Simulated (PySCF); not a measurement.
# YNH2Cl2 (SMILES [NH2][Y]([Cl])[Cl]) at 6 levels

Aim: a comparison of 6 runs (B2PLYP/def2-SVP, B3LYP/def2-SVP, BHLYP/def2-SVP, M06-L/def2-SVP, PBE0/def2-SVP, wB97X/def2-SVP) of YNH2Cl2. Input form: a Python script.

The results are computed with PySCF 2.14.0.

1 further run of the same task is left out (set aside as unsound or not needed).

**1. The molecule**

YNH2Cl2: 6 atoms, total charge 0, spin state singlet. SMILES: `[NH2][Y]([Cl])[Cl]`. One bond was lengthened or shortened from a relaxed shape.

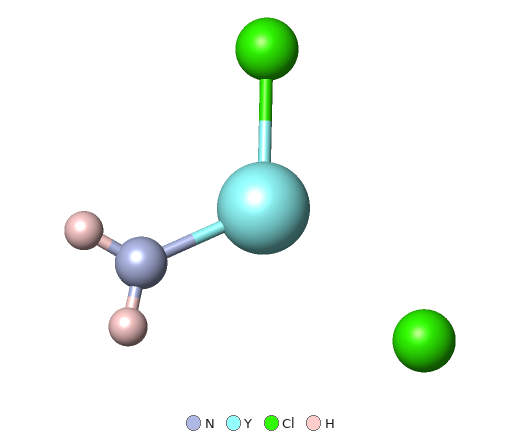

The structure, seen from a chosen angle (nitrogen light blue, yttrium light teal, chlorine green, hydrogen pink).

**2. The energy at B2PLYP/def2-SVP (core potential) (run 1)**

Contents of job.py:

```python
from pyscf import gto, dft, mp

molecule = gto.M(
    atom=[
    ('N', (-0.716561, 1.428145, -0.509410)),
    ('Y', (-0.300161, -0.631655, -0.514210)),
    ('Cl', (1.758900, -1.668400, 1.709300)),
    ('Cl', (-1.446061, -1.972455, -2.234510)),
    ('H', (-0.333061, 2.120545, 0.123790)),
    ('H', (-1.338761, 1.920045, -1.140510)),
],
    verbose=3,
    max_memory=1860,
    ecp={'Y': 'def2-svp'},
    basis='def2-svp',
)

mf = dft.RKS(molecule, xc='0.53*HF + 0.47*B88, 0.73*LYP')
mf.grids.level = 5
mf.conv_tol = 1e-10
mf.kernel()
if not mf.converged:
    mf = mf.newton().run(mf.mo_coeff, mf.mo_occ)

pt = mp.MP2(mf, frozen=11).run()
e_tot = mf.e_tot + 0.27 * pt.e_corr
print('PT2 part  %.8f' % (0.27 * pt.e_corr))
print('E(%s) = %.9f' % ('B2PLYP', e_tot))
```

Started as:

```console
OMP_NUM_THREADS=1 python job.py
```

What it wrote:

```text
converged SCF energy = -1013.85700177178
E(RMP2) = -1014.59287843883  E_corr = -0.735876667043096
E(SCS-RMP2) = -1014.56443200315  E_corr = -0.707430231370632
PT2 part  -0.19868670
E(B2PLYP) = -1014.055688472
```

It took 9.6 s on 1 thread of AMD EPYC 9R45 (Zen 5), shared host; peak memory 0.47 GiB.

**3. The energy at B3LYP/def2-SVP (core potential) (run 2)**

Contents of job.py:

```python
from pyscf import gto, dft

molecule = gto.M(
    atom='''
N   -0.716561   1.428145  -0.509410
Y   -0.300161  -0.631655  -0.514210
Cl   1.758900  -1.668400   1.709300
Cl  -1.446061  -1.972455  -2.234510
H   -0.333061   2.120545   0.123790
H   -1.338761   1.920045  -1.140510
''',
    ecp={'Y': 'def2-svp'},
    spin=0,
    verbose=3,
    max_memory=1860,
    basis='def2-svp',
)

myscf = dft.RKS(molecule)
myscf.xc = 'b3lyp'
myscf.grids.level = 5
myscf.conv_tol = 1e-10
myscf.kernel()
if not myscf.converged:
    myscf = myscf.newton().run(myscf.mo_coeff, myscf.mo_occ)

e_tot = myscf.e_tot
print('E(%s) = %.9f' % ('B3LYP', e_tot))
```

Started as:

```console
OMP_NUM_THREADS=1 python job.py
```

What it wrote:

```text
converged SCF energy = -1014.55619570815
E(B3LYP) = -1014.556195708
```

Wall time 11 s (1 thread of AMD EPYC 9R45 (Zen 5), shared host); peak memory 0.47 GiB.

Run 3 isn't shown in full; the table further down has it.

**4. A single-point energy at M06-L/def2-SVP (core potential) (run 4)**

Contents of calc.py:

```python
from pyscf import gto, dft

mol = gto.M(
    atom='''
N     -1.354104     2.698803    -0.962645
Y     -0.567222    -1.193655    -0.971716
Cl     3.323839    -3.152819     3.230109
Cl    -2.732659    -3.727400    -4.222612
H     -0.629394     4.007249     0.233929
H     -2.529892     3.628359    -2.155252
''',
    verbose=3,
    max_memory=1860,
    basis='def2-svp',
    unit='bohr',
    ecp={'Y': 'def2-svp'},
)

calc0 = dft.RKS(mol, xc='m06-l')
calc0.grids.level = 5
calc0.conv_tol = 1e-10
calc0.kernel()
if not calc0.converged:
    calc0 = calc0.newton().run(calc0.mo_coeff, calc0.mo_occ)

etot = calc0.e_tot
print('Final energy', etot)
```

Started as:

```console
OMP_NUM_THREADS=1 python calc.py
```

What it wrote:

```text
converged SCF energy = -1014.52683865325
Final energy -1014.5268386532475
```

It took 18 s on 1 thread of AMD EPYC 9R45 (Zen 5), shared host; peak memory 0.47 GiB.

Run 5 isn't shown in full; the table further down has it.

**5. A single-point energy at wB97X/def2-SVP (core potential) (run 6)**

Contents of mol.xyz:

```xyz
6
Cl2H2NY
N     -0.716561     1.428145    -0.509410
Y     -0.300161    -0.631655    -0.514210
Cl     1.758900    -1.668400     1.709300
Cl    -1.446061    -1.972455    -2.234510
H     -0.333061     2.120545     0.123790
H     -1.338761     1.920045    -1.140510
```

Contents of run.py:

```python
from pyscf import gto, dft

molecule = gto.Mole()
molecule.atom = 'mol.xyz'
molecule.max_memory = 1860
molecule.verbose = 4
molecule.spin = 0
molecule.charge = 0
molecule.ecp = {'Y': 'def2-svp'}
molecule.basis = 'def2-svp'
molecule.build()

mf = dft.RKS(molecule)
mf.xc = 'wb97x'
mf.grids.level = 5
mf.conv_tol = 1e-10
mf.kernel()
if not mf.converged:
    mf = mf.newton().run(mf.mo_coeff, mf.mo_occ)

etot = mf.e_tot
print(f'total energy: {etot:.8f} hartree')
```

Started as:

```console
OMP_NUM_THREADS=1 python run.py
```

What it wrote:

```text
PySCF version 2.14.0

[... 77 lines left out ...]
converged SCF energy = -1014.49554590583
total energy: -1014.49554591 hartree
```

Wall time 16 s (1 thread of AMD EPYC 9R45 (Zen 5), shared host); peak memory 0.47 GiB.

**6. The series**

```tsv
run	level	frozen core orbitals	energy (Eh)	dipole moment (D)	HOMO energy (eV)	LUMO energy (eV)	wall time
1	B2PLYP/def2-SVP (core potential)	11	-1014.055688	5.87	-7.95	-2.02	9.6 s
2	B3LYP/def2-SVP (core potential)	–	-1014.556196	5.68	-6.55	-3.17	11 s
3	BHLYP/def2-SVP (core potential)	–	-1014.407318	5.88	-8.00	-2.31	9.9 s
4	M06-L/def2-SVP (core potential)	–	-1014.526839	6.03	-5.59	-2.70	18 s
5	PBE0/def2-SVP (core potential)	–	-1014.134913	5.88	-6.84	-2.87	9.9 s
6	wB97X/def2-SVP (core potential)	–	-1014.495546	5.97	-9.21	-0.96	16 s
```

**7. Results**

| quantity | value |
| --- | --- |
| run 6: total energy | -1014.49555 Eh |
| run 6: dipole moment | 5.97 D |
| run 6: HOMO energy | -9.21 eV |
| run 6: LUMO energy | -0.96 eV |
| run 6: HOMO–LUMO gap | 8.25 eV |

What this shows: The dipole moment (its size) runs from 5.68 D (B3LYP/def2-SVP) to 6.03 D (M06-L/def2-SVP). The HOMO–LUMO gap runs from 2.90 eV (M06-L/def2-SVP) to 8.25 eV (wB97X/def2-SVP). Totals of different functionals can't be ranked against each other. All runs together took 75 s, the longest 18 s.
